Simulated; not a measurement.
## Geometry relaxation of Cd₂Si₂₂O₄₈ (part 1 of 2)

System: Cd₂Si₂₂O₄₈ (defect cell, 72 atoms in the cell).
Method: DFT, PBEsol, PAW, plane waves.

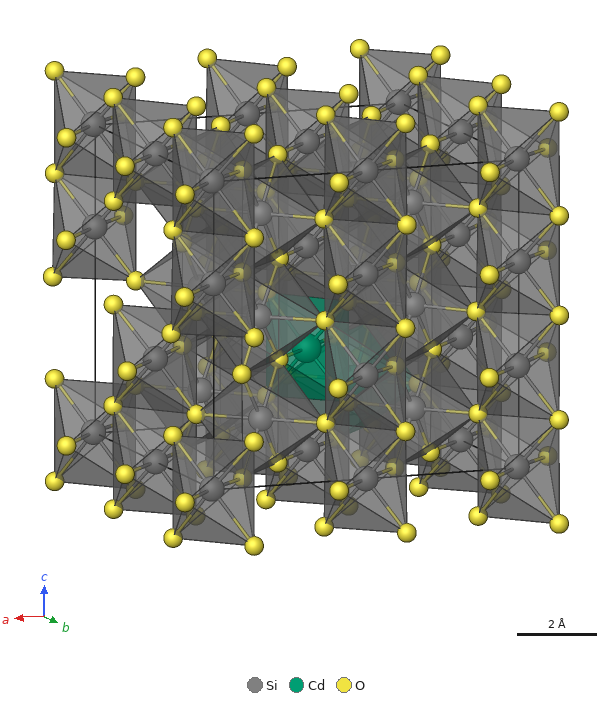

Figure 1. The starting structure (polyhedral view of the cell of the calculation, seen at an oblique angle; polyhedra are completed across the faces of the cell).

The input:
```yaml
crystal:
  lattice:
    - [8.388693, 0.000000, 0.000000]
    - [0.000000, 8.388693, 0.000000]
    - [0.000000, 0.000000, 8.035643]
  atoms:
    - { symbol: Si, position: [0.004764, 0.995699, 0.002455] }
    - { symbol: Si, position: [0.005740, 0.002767, 0.332580] }
    - { symbol: Si, position: [0.001976, 0.000020, 0.669980] }
    - { symbol: Si, position: [0.997102, 0.500015, 0.999161] }
    - { symbol: Si, position: [0.999108, 0.503907, 0.334072] }
    - { symbol: Si, position: [0.007229, 0.503676, 0.666793] }
    - { symbol: Si, position: [0.503582, 0.004720, 0.001588] }
    - { symbol: Si, position: [0.501626, 0.000047, 0.336683] }
    - { symbol: Si, position: [0.502062, 0.000250, 0.665170] }
    - { symbol: Si, position: [0.500189, 0.500505, 0.003048] }
    - { symbol: Si, position: [0.501988, 0.498972, 0.664396] }
    - { symbol: Si, position: [0.249327, 0.249904, 0.496656] }
    - { symbol: Si, position: [0.250534, 0.250845, 0.832757] }
    - { symbol: Si, position: [0.248365, 0.747579, 0.164244] }
    - { symbol: Si, position: [0.248924, 0.748685, 0.500696] }
    - { symbol: Si, position: [0.256173, 0.751979, 0.833911] }
    - { symbol: Si, position: [0.752630, 0.248649, 0.166901] }
    - { symbol: Si, position: [0.752592, 0.247270, 0.500829] }
    - { symbol: Si, position: [0.748171, 0.246209, 0.830954] }
    - { symbol: Si, position: [0.748342, 0.748884, 0.166690] }
    - { symbol: Si, position: [0.753266, 0.748041, 0.498479] }
    - { symbol: Si, position: [0.752131, 0.752802, 0.834257] }
    - { symbol: Cd, position: [0.499543, 0.494832, 0.331357] }
    - { symbol: Cd, position: [0.250221, 0.248351, 0.165093] }
    - { symbol: O, position: [0.153116, 0.150470, 0.997420] }
    - { symbol: O, position: [0.156667, 0.153049, 0.331511] }
    - { symbol: O, position: [0.154451, 0.149617, 0.664435] }
    - { symbol: O, position: [0.155729, 0.651306, 0.997429] }
    - { symbol: O, position: [0.150568, 0.655896, 0.332262] }
    - { symbol: O, position: [0.151183, 0.651274, 0.669644] }
    - { symbol: O, position: [0.649397, 0.155080, 0.000249] }
    - { symbol: O, position: [0.650193, 0.149256, 0.331302] }
    - { symbol: O, position: [0.652587, 0.153372, 0.669668] }
    - { symbol: O, position: [0.655209, 0.651137, 0.998844] }
    - { symbol: O, position: [0.652140, 0.651387, 0.335200] }
    - { symbol: O, position: [0.651443, 0.653763, 0.663212] }
    - { symbol: O, position: [0.345138, 0.344581, 0.997684] }
    - { symbol: O, position: [0.348583, 0.347637, 0.333549] }
    - { symbol: O, position: [0.347797, 0.348024, 0.669164] }
    - { symbol: O, position: [0.346918, 0.846390, 0.997731] }
    - { symbol: O, position: [0.346636, 0.849859, 0.328446] }
    - { symbol: O, position: [0.344344, 0.847201, 0.662133] }
    - { symbol: O, position: [0.844793, 0.341142, 0.996650] }
    - { symbol: O, position: [0.850639, 0.350534, 0.338486] }
    - { symbol: O, position: [0.847752, 0.343425, 0.670217] }
    - { symbol: O, position: [0.845387, 0.846203, 0.998815] }
    - { symbol: O, position: [0.849073, 0.847741, 0.336611] }
    - { symbol: O, position: [0.848079, 0.847284, 0.667140] }
    - { symbol: O, position: [0.098581, 0.403951, 0.170311] }
    - { symbol: O, position: [0.098038, 0.405489, 0.498717] }
    - { symbol: O, position: [0.096358, 0.402063, 0.833932] }
    - { symbol: O, position: [0.096950, 0.905136, 0.165251] }
    - { symbol: O, position: [0.100285, 0.897856, 0.495807] }
    - { symbol: O, position: [0.095924, 0.903405, 0.832312] }
    - { symbol: O, position: [0.597018, 0.406504, 0.166895] }
    - { symbol: O, position: [0.592775, 0.401349, 0.501325] }
    - { symbol: O, position: [0.597837, 0.404867, 0.830158] }
    - { symbol: O, position: [0.595584, 0.904143, 0.169460] }
    - { symbol: O, position: [0.597261, 0.903119, 0.502517] }
    - { symbol: O, position: [0.601264, 0.904311, 0.833702] }
    - { symbol: O, position: [0.408646, 0.095185, 0.164619] }
    - { symbol: O, position: [0.408695, 0.094667, 0.500030] }
    - { symbol: O, position: [0.404904, 0.096783, 0.835407] }
    - { symbol: O, position: [0.401435, 0.596749, 0.168163] }
    - { symbol: O, position: [0.404404, 0.599630, 0.496238] }
    - { symbol: O, position: [0.402812, 0.599655, 0.831205] }
    - { symbol: O, position: [0.907649, 0.100698, 0.167304] }
    - { symbol: O, position: [0.904574, 0.095187, 0.505131] }
    - { symbol: O, position: [0.904740, 0.094512, 0.828320] }
    - { symbol: O, position: [0.901261, 0.598041, 0.163882] }
    - { symbol: O, position: [0.900278, 0.597334, 0.497885] }
    - { symbol: O, position: [0.902687, 0.597074, 0.834764] }
  symmetry: { detect: false }
kpoints:
  mp_grid: { grid: [1, 1, 1], shift: [0.25, 0.25, 0.25] }
hamiltonian:
  xc: pbesol
scf:
  occupations: { method: fermi_dirac, width: 0.01 }
relax:
  f_tol: 0.03
  max_steps: 80
  escape_saddle: false
  adjacent_minimum: "off"
output:
  forces: true
  eigenvalues: true
  populations: true
```

Launched with:
```bash
dft run in.yaml --threads 8 --pin off --max-ram 13300MiB --runs-dir r --events-out ev --progress --plain
```

Output:
```
Pseudopotentials: kind: paw
Functional definition: PBEsol
  exchange = pbesol_x
  correlation = pbesol_c
Crystal: 72 atoms, lattice volume = 565.470 Å³
Basis set: ecut = 420 eV, 10999 PW (Γ), exchange–correlation on 120×120×108 points (8 copies of the dense FFT grid, shifted against one another)
Bands: 280, of which v1, the nominal top of the filled ones, is band 208 counted from 1 (207 counted from 0)
Symmetry: 1 space group operations
k-points: 1
Non-local potential: Si, projectors of the file, l = 0: 2, l = 1: 2, l = 2: 2
Non-local potential: Cd, projectors of the file, l = 0: 3, l = 1: 2, l = 2: 2, l = 3: 1
Non-local potential: O, projectors of the file, l = 0: 2, l = 1: 2, l = 2: 1
PAW form: soft (Blöchl's): semilocal exchange-correlation on the pseudo side does not see the compensation charge
PAW frozen core: Si, regenerated for the run's functional, and the local potential with it (the file was generated under x = pbe(κ = 0.804, μ = 0.2195149727645171), c = pbe(β = 0.06672455060314922))
PAW frozen core: Cd, regenerated for the run's functional, and the local potential with it (the file was generated under x = pbe(κ = 0.804, μ = 0.2195149727645171), c = pbe(β = 0.06672455060314922))
PAW frozen core: O, regenerated for the run's functional, and the local potential with it (the file was generated under x = pbe(κ = 0.804, μ = 0.2195149727645171), c = pbe(β = 0.06672455060314922))
PAW one-centre angular grid: Si, 110 points (default); XC on 64 Gauss nodes
PAW one-centre angular grid: Cd, 590 points (default); XC on 64 Gauss nodes
PAW one-centre angular grid: O, 110 points (default); XC on 64 Gauss nodes
Initial density: superposition of atomic densities (neutral atoms: chi_scale 0, normalization atom), corrected by the library's trained network
Initial wavefunctions: pseudopotential atomic-orbital guess
Functional: x = pbesol(κ = 0.804, μ = 0.12345679012345678), c = pbesol(β = 0.046)
SCF iter   1: F=—  HF=-57006.482348 eV  |F-HF|=—  |Δ(HF+E_count)|=         —  Δρ=2.40e-2  dr2=3.40e0  ethr=1.77e-3  ⟨swp⟩=8.0  Hψ=1435  notcnv=0  defer=47
preconditioner: auto → Resta (q_TF=auto, 2.592 Å⁻¹)  ε∞=3.9  [insulator: Δε(μ)=0.565 eV  Ē_g=18.346 eV  σ=0.010 eV  W_gap=1.00  n_scr=170 (ndim 8)  ℏωp=31.2 eV  f_vac=0.000  D(μ)=0.00/eV (n_scr^D=0)  ε∞_Penn≈3.9]
SCF iter   2: F=—  HF=-57006.109111 eV  |F-HF|=—  |Δ(HF+E_count)|=   3.73e-1  Δρ=3.84e-2  dr2=1.35e1  ethr=8.18e-4  ⟨swp⟩=2.0  Hψ=332  notcnv=0  defer=64  recentre
SCF iter   3: F=—  HF=-57006.148493 eV  |F-HF|=—  |Δ(HF+E_count)|=   3.94e-2  Δρ=1.87e-2  dr2=2.76e0  ethr=8.18e-4  ⟨swp⟩=2.0  Hψ=226  notcnv=0  defer=64
SCF iter   4: F=—  HF=-57005.854989 eV  |F-HF|=—  |Δ(HF+E_count)|=   2.94e-1  Δρ=1.32e-2  dr2=1.72e0  ethr=6.64e-4  ⟨swp⟩=2.0  Hψ=224  notcnv=0  defer=64
SCF iter   5: F=—  HF=-57005.834208 eV  |F-HF|=—  |Δ(HF+E_count)|=   2.08e-2  Δρ=3.29e-2  dr2=1.00e1  ethr=4.13e-4  ⟨swp⟩=2.0  Hψ=324  notcnv=0  defer=64  recentre
SCF iter   6: F=—  HF=-57005.842677 eV  |F-HF|=—  |Δ(HF+E_count)|=   8.47e-3  Δρ=1.36e-2  dr2=1.82e0  ethr=4.13e-4  ⟨swp⟩=2.0  Hψ=217  notcnv=0  defer=64
SCF iter   7: F=—  HF=-57005.784098 eV  |F-HF|=—  |Δ(HF+E_count)|=   5.86e-2  Δρ=1.20e-2  dr2=1.39e0  ethr=4.13e-4  ⟨swp⟩=2.0  Hψ=217  notcnv=0  defer=64
SCF iter   8: F=—  HF=-57005.764162 eV  |F-HF|=—  |Δ(HF+E_count)|=   1.99e-2  Δρ=1.08e-2  dr2=1.15e0  ethr=3.35e-4  ⟨swp⟩=1.0  Hψ=216  notcnv=0  defer=64
SCF iter   9: F=—  HF=-57005.759156 eV  |F-HF|=—  |Δ(HF+E_count)|=   5.01e-3  Δρ=1.01e-2  dr2=1.01e0  ethr=2.77e-4  ⟨swp⟩=1.0  Hψ=216  notcnv=0  defer=64
SCF iter  10: F=—  HF=-57005.773218 eV  |F-HF|=—  |Δ(HF+E_count)|=   1.41e-2  Δρ=1.16e-2  dr2=1.29e0  ethr=2.43e-4  ⟨swp⟩=1.0  Hψ=216  notcnv=0  defer=64
SCF iter  11: F=—  HF=-57005.781740 eV  |F-HF|=—  |Δ(HF+E_count)|=   8.52e-3  Δρ=1.20e-2  dr2=1.38e0  ethr=2.43e-4  ⟨swp⟩=1.0  Hψ=216  notcnv=0  defer=64
SCF iter  12: F=—  HF=-57005.765270 eV  |F-HF|=—  |Δ(HF+E_count)|=   1.65e-2  Δρ=1.09e-2  dr2=1.15e0  ethr=2.43e-4  ⟨swp⟩=1.0  Hψ=216  notcnv=0  defer=64
SCF iter  13: F=—  HF=-57005.747139 eV  |F-HF|=—  |Δ(HF+E_count)|=   1.81e-2  Δρ=5.56e-3  dr2=3.14e-1  ethr=2.43e-4  ⟨swp⟩=1.0  Hψ=322  notcnv=0  defer=64
SCF iter  14: F=—  HF=-57005.750403 eV  |F-HF|=—  |Δ(HF+E_count)|=   3.26e-3  Δρ=1.16e-2  dr2=1.25e0  ethr=7.54e-5  ⟨swp⟩=1.0  Hψ=216  notcnv=0  defer=64  recentre
SCF iter  15: F=—  HF=-57005.748542 eV  |F-HF|=—  |Δ(HF+E_count)|=   1.86e-3  Δρ=6.78e-3  dr2=4.55e-1  ethr=7.54e-5  ⟨swp⟩=1.0  Hψ=216  notcnv=0  defer=64
SCF iter  16: F=—  HF=-57005.745283 eV  |F-HF|=—  |Δ(HF+E_count)|=   3.26e-3  Δρ=3.15e-3  dr2=1.01e-1  ethr=7.54e-5  ⟨swp⟩=1.0  Hψ=216  notcnv=0  defer=64
SCF iter  17: F=—  HF=-57005.744649 eV  |F-HF|=—  |Δ(HF+E_count)|=   6.34e-4  Δρ=1.05e-3  dr2=1.21e-2  ethr=2.43e-5  ⟨swp⟩=1.0  Hψ=216  notcnv=0  defer=64
SCF iter  18: F=—  HF=-57005.744652 eV  |F-HF|=—  |Δ(HF+E_count)|=   2.86e-6  Δρ=2.04e-3  dr2=4.25e-2  ethr=2.90e-6  ⟨swp⟩=1.0  Hψ=216  notcnv=0  defer=64
SCF iter  19: F=—  HF=-57005.745508 eV  |F-HF|=—  |Δ(HF+E_count)|=   8.57e-4  Δρ=4.97e-3  dr2=2.39e-1  ethr=2.90e-6  ⟨swp⟩=1.0  Hψ=216  notcnv=0  defer=64  recentre
SCF iter  20: F=—  HF=-57005.744380 eV  |F-HF|=—  |Δ(HF+E_count)|=   1.13e-3  Δρ=8.21e-4  dr2=6.29e-3  ethr=2.90e-6  ⟨swp⟩=1.0  Hψ=216  notcnv=0  defer=64
relax step   1: F+E_penalty+E_count = -57005.74432610 eV  Δ(F+E_penalty+E_count) = +0.000e0 eV  max|allowed force component| = 8.102e0 eV/Å  Δτ_max = 0.0000 Å  (23 SCF iters, dr2 threshold 2.25e-5 eV, accepted)
Initial density: handed on by an earlier stage of this run
Initial wavefunctions: those handed on with the density
preconditioner: auto → Resta (q_TF=auto, 2.592 Å⁻¹)  ε∞=3.9  [insulator: Δε(μ)=0.059 eV  Ē_g=18.466 eV  σ=0.010 eV  W_gap=0.90  n_scr=170 (ndim 8)  ℏωp=31.2 eV  f_vac=0.000  D(μ)=18.89/eV (n_scr^D=138)  ε∞_Penn≈3.9]
preconditioner: auto → Kerker (q_TF=auto, 2.592 Å⁻¹)  [metal: Δε(μ)=0.013 eV  Ē_g=18.461 eV  σ=0.010 eV  W_gap=0.31  n_scr=170 (ndim 8)  ℏωp=31.2 eV  f_vac=0.000  D(μ)=90.46/eV (n_scr^D=1476)]
preconditioner: auto → Resta (q_TF=auto, 2.592 Å⁻¹)  ε∞=3.9  [insulator: Δε(μ)=0.024 eV  Ē_g=18.456 eV  σ=0.010 eV  W_gap=0.53  n_scr=170 (ndim 8)  ℏωp=31.2 eV  f_vac=0.000  D(μ)=71.47/eV (n_scr^D=1028)  ε∞_Penn≈3.9]
relax step   2: F+E_penalty+E_count = -57014.34144646 eV  Δ(F+E_penalty+E_count) = -8.597e0 eV  max|allowed force component| = 3.481e0 eV/Å  Δτ_max = 0.1501 Å  (11 SCF iters, dr2 threshold 1.00e-4 eV, accepted)
preconditioner: auto → Resta (q_TF=auto, 2.592 Å⁻¹)  ε∞=3.9  [insulator: Δε(μ)=0.304 eV  Ē_g=18.472 eV  σ=0.010 eV  W_gap=1.00  n_scr=170 (ndim 8)  ℏωp=31.2 eV  f_vac=0.000  D(μ)=0.00/eV (n_scr^D=0)  ε∞_Penn≈3.9]
relax step   3: F+E_penalty+E_count = -57016.90770118 eV  Δ(F+E_penalty+E_count) = -2.566e0 eV  max|allowed force component| = 6.578e-1 eV/Å  Δτ_max = 0.1720 Å  (7 SCF iters, dr2 threshold 1.00e-4 eV, accepted)
preconditioner: auto → Resta (q_TF=auto, 2.592 Å⁻¹)  ε∞=3.9  [insulator: Δε(μ)=0.237 eV  Ē_g=18.430 eV  σ=0.010 eV  W_gap=1.00  n_scr=170 (ndim 8)  ℏωp=31.2 eV  f_vac=0.000  D(μ)=0.00/eV (n_scr^D=0)  ε∞_Penn≈3.9]
relax step   4: F+E_penalty+E_count = -57017.04277201 eV  Δ(F+E_penalty+E_count) = -1.351e-1 eV  max|allowed force component| = 3.310e-1 eV/Å  Δτ_max = 0.0535 Å  (6 SCF iters, dr2 threshold 2.70e-5 eV, accepted)
preconditioner: auto → Resta (q_TF=auto, 2.592 Å⁻¹)  ε∞=3.9  [insulator: Δε(μ)=0.226 eV  Ē_g=18.420 eV  σ=0.010 eV  W_gap=1.00  n_scr=170 (ndim 8)  ℏωp=31.2 eV  f_vac=0.000  D(μ)=0.01/eV (n_scr^D=0)  ε∞_Penn≈3.9]
SCF iter   6: F=-57017.065936 eV  HF=-57017.065936 eV  |F-HF|=4.59e-7  |Δ(HF+E_count)|=   1.13e-6  Δρ=9.70e-6  dr2=6.35e-7  ethr=1.65e-9  ⟨swp⟩=16.0  Hψ=1416  notcnv=0
SCF 5 converged in 6 iterations: F = -57017.065936 eV  dr2 = 6.35e-7
  greatest PAW one-centre occupation: 1.000 electrons in one spin orbital (limit 2), on the Cd atom at site 23 (counted from 0), in its partial waves of l = 0
relax step   5: F+E_penalty+E_count = -57017.06593586 eV  Δ(F+E_penalty+E_count) = -2.316e-2 eV  max|allowed force component| = 6.769e-2 eV/Å  Δτ_max = 0.0213 Å  (6 SCF iters, dr2 threshold 6.85e-6 eV, accepted)
SCF iter   1: F=—  HF=-57017.068495 eV  |F-HF|=—  |Δ(HF+E_count)|=         —  Δρ=1.01e-3  dr2=4.17e-3  ethr=1.54e-5  ⟨swp⟩=3.0  Hψ=493  notcnv=0  defer=66
preconditioner: auto → Resta (q_TF=auto, 2.592 Å⁻¹)  ε∞=3.9  [insulator: Δε(μ)=0.233 eV  Ē_g=18.418 eV  σ=0.010 eV  W_gap=1.00  n_scr=170 (ndim 8)  ℏωp=31.2 eV  f_vac=0.000  D(μ)=0.00/eV (n_scr^D=0)  ε∞_Penn≈3.9]
SCF iter   2: F=—  HF=-57017.067942 eV  |F-HF|=—  |Δ(HF+E_count)|=   5.53e-4  Δρ=4.47e-4  dr2=6.76e-4  ethr=1.00e-6  ⟨swp⟩=1.0  Hψ=322  notcnv=0  defer=66
SCF iter   3: F=—  HF=-57017.067804 eV  |F-HF|=—  |Δ(HF+E_count)|=   1.38e-4  Δρ=1.47e-4  dr2=1.62e-4  ethr=1.62e-7  ⟨swp⟩=2.0  Hψ=418  notcnv=0  defer=66
SCF iter   4: F=—  HF=-57017.067763 eV  |F-HF|=—  |Δ(HF+E_count)|=   4.09e-5  Δρ=3.46e-5  dr2=8.41e-6  ethr=3.90e-8  ⟨swp⟩=1.0  Hψ=214  notcnv=0  defer=66
SCF iter   5: F=—  HF=-57017.067779 eV  |F-HF|=—  |Δ(HF+E_count)|=   1.58e-5  Δρ=1.63e-5  dr2=2.34e-6  ethr=2.02e-9  ⟨swp⟩=2.0  Hψ=365  notcnv=0  defer=66
SCF iter   6: F=—  HF=-57017.067779 eV  |F-HF|=—  |Δ(HF+E_count)|=   1.97e-7  Δρ=5.05e-6  dr2=2.08e-7  ethr=5.64e-10  ⟨swp⟩=2.0  Hψ=418  notcnv=0  defer=66
SCF iter   7: F=-57017.067779 eV  HF=-57017.067779 eV  |F-HF|=7.11e-9  |Δ(HF+E_count)|=   2.43e-8  Δρ=1.27e-6  dr2=9.23e-9  ethr=2.40e-11  ⟨swp⟩=13.0  Hψ=1284  notcnv=0
SCF 6 converged in 7 iterations: F = -57017.067779 eV  dr2 = 9.23e-9
relax step   6: F+E_penalty+E_count = -57017.06777864 eV  Δ(F+E_penalty+E_count) = -1.843e-3 eV  max|allowed force component| = 3.672e-2 eV/Å  Δτ_max = 0.0092 Å  (7 SCF iters, accepted)
SCF iter   1: F=—  HF=-57017.068147 eV  |F-HF|=—  |Δ(HF+E_count)|=         —  Δρ=4.36e-4  dr2=9.03e-4  ethr=1.43e-6  ⟨swp⟩=2.0  Hψ=513  notcnv=0  defer=66
preconditioner: auto → Resta (q_TF=auto, 2.592 Å⁻¹)  ε∞=3.9  [insulator: Δε(μ)=0.231 eV  Ē_g=18.417 eV  σ=0.010 eV  W_gap=1.00  n_scr=170 (ndim 8)  ℏωp=31.2 eV  f_vac=0.000  D(μ)=0.00/eV (n_scr^D=0)  ε∞_Penn≈3.9]
SCF iter   2: F=—  HF=-57017.068039 eV  |F-HF|=—  |Δ(HF+E_count)|=   1.08e-4  Δρ=1.82e-4  dr2=1.21e-4  ethr=2.17e-7  ⟨swp⟩=2.0  Hψ=323  notcnv=0  defer=66
SCF iter   3: F=—  HF=-57017.068012 eV  |F-HF|=—  |Δ(HF+E_count)|=   2.67e-5  Δρ=5.93e-5  dr2=2.81e-5  ethr=2.90e-8  ⟨swp⟩=2.0  Hψ=418  notcnv=0  defer=66
SCF iter   4: F=—  HF=-57017.068061 eV  |F-HF|=—  |Δ(HF+E_count)|=   4.91e-5  Δρ=1.59e-5  dr2=1.52e-6  ethr=6.77e-9  ⟨swp⟩=1.0  Hψ=214  notcnv=0  defer=66
SCF iter   5: F=—  HF=-57017.068061 eV  |F-HF|=—  |Δ(HF+E_count)|=   3.03e-7  Δρ=7.21e-6  dr2=3.89e-7  ethr=3.65e-10  ⟨swp⟩=2.0  Hψ=419  notcnv=0  defer=66
SCF iter   6: F=-57017.068061 eV  HF=-57017.068061 eV  |F-HF|=2.09e-8  |Δ(HF+E_count)|=   3.31e-8  Δρ=1.90e-6  dr2=2.81e-8  ethr=2.40e-11  ⟨swp⟩=12.0  Hψ=1161  notcnv=0
SCF 7 converged in 6 iterations: F = -57017.068061 eV  dr2 = 2.81e-8
relax step   7: F+E_penalty+E_count = -57017.06806104 eV  Δ(F+E_penalty+E_count) = -2.824e-4 eV  max|allowed force component| = 1.502e-2 eV/Å  Δτ_max = 0.0042 Å  (6 SCF iters, accepted)
```

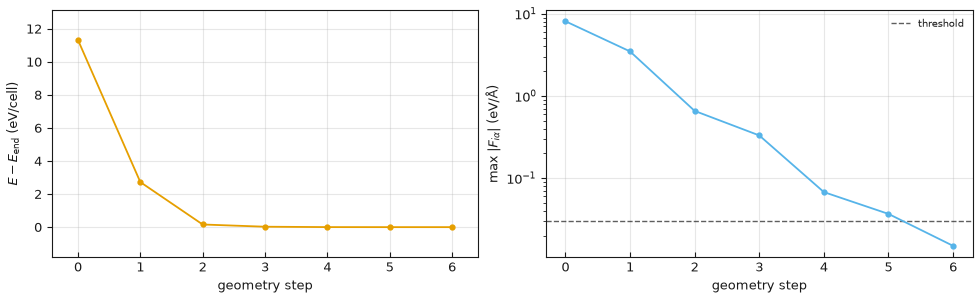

Figure 2. Progress of the relaxation, step by step (the first geometry is step 0 here and step 1 in the log).

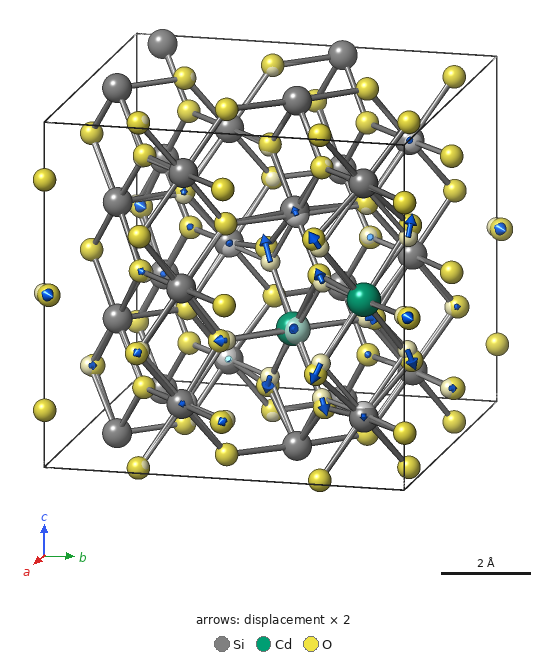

Figure 3. Start (faint) and end (solid) with the displacements as blue arrows, magnified 2 times (ball-and-stick view of the cell of the calculation (origin shifted), seen slightly off an axis). The atom that moves furthest is O26 (0.35 Å). By element the largest moves are O 0.35 Å, Cd 0.14 Å, Si 0.12 Å. The cell stays as it was. Among the contacts that change: Cd24–O37 1.759 → 2.071 Å, Cd23–O55 1.722 → 2.016 Å, Cd24–O26 1.745 → 2.007 Å, Cd23–O64 1.769 → 2.016 Å. Among the angles that change: Si2–O26–Si12 130.0° → 146.1°, Si11–O65–Si15 129.9° → 144.2°, O56–Si11–O65 81.5° → 95.4°. Over 6 geometry steps the energy falls by 11.324 eV per cell of the calculation. The largest force component goes from 8.1 to 0.015 eV/Å. (Atoms are counted from 1 in the order of the input.)

Run time: the PBEsol relaxation behind this (72 atoms in its input) took 58 s of wall time on 8 threads of AMD EPYC 7R43. The host was shared with other jobs. The program was a development build.
